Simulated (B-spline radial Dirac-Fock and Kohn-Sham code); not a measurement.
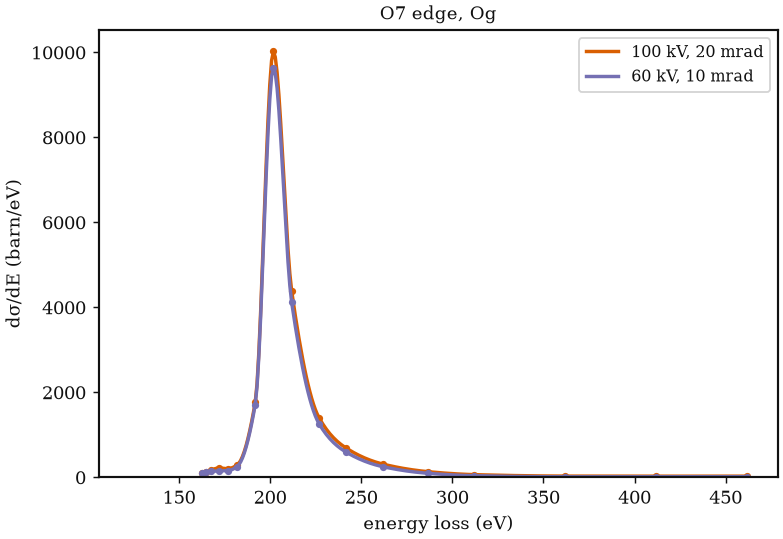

Fig. 1. Energy-differential cross section of an inner-shell edge in electron energy loss, for the beam voltage and collection angle in the key. It refers to the oganesson atom, O7 (5f7/2) edge at 161.8 eV (a computed orbital energy). Method: the first Born approximation on oscillator strengths in a Dirac–Hartree–Slater potential with a Latter tail, continuum alone (no white lines or fine structure) (computed with a B-spline radial code).

The spectrum shows a delayed maximum about 40 eV above the edge: 100 b/eV just above threshold, 10000 b/eV at most and 28 b/eV 300 eV higher, for 100 kV, 20 mrad. Integrated over the first 100 eV that is 206000 b. For 60 kV, 10 mrad the peak is 9600 b/eV.
